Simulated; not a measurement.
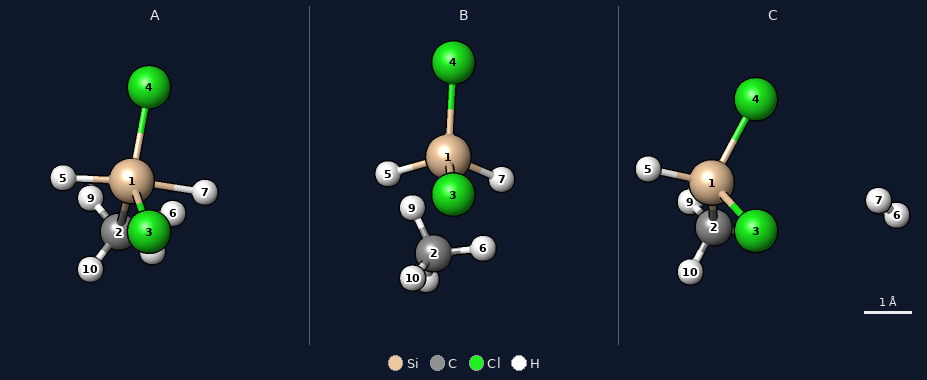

Three geometries of CH6Cl2Si: a saddle point and the two relaxed ends that it joins, in shuffled order. The picture is a ball-and-stick view, seen from a free direction. Sticks join atoms that are closer than about 1.2 times the sum of their covalent radii (a little more with hydrogen).

Stationary points at PBE0-D4/def2-TZVP, single-point energies with CCSD(T)/CBS (def2-TZVPP where no basis is named). The energies are electronic, without zero-point or thermal terms, and both ends are the relaxed geometries reached downhill from the saddle, with any fragments still in contact. CCSD(T)/CBS stands for a frozen-core estimate: MP2 correlation extrapolated from def2-TZVPP and def2-QZVPP, CCSD(T) minus MP2 from the smaller set.

Q: Identify the saddle point and describe the reaction.

A: Frame A is the saddle point. Counted by bonded pieces, C holds CH₄Cl₂Si + H₂ and B holds CH₄ + SiH₂Cl₂. From C over the saddle to B, bonds form: H–Si (3.67 → 1.65 → 1.47 Å), C–H (3.98 → 1.39 → 1.09 Å). Bonds break: C–Si (1.85 → 2.11 → 3.99 Å), H–H (0.75 → 1.11 → 2.87 Å). The saddle has one imaginary mode, 1484i cm⁻¹. The end C keeps a soft imaginary mode of 63i cm⁻¹, so it isn't quite a minimum. With CCSD(T)/CBS the barrier is 71.8 kcal/mol from C and 74.6 kcal/mol from B, and B lies 2.9 kcal/mol below C.

Cost: 3 of the runs behind this (PBE0-D4/def2-TZVP vibrational analysis; inputs of 10 atoms) took 36 to 45 s of wall time each, on 4 threads of AMD EPYC 9R45. Launch command: `dft run in.yaml --threads 4 --pin off --events-out ev --progress --plain --max-ram 9574MiB`. The hosts were shared with other jobs. The program was a development build.
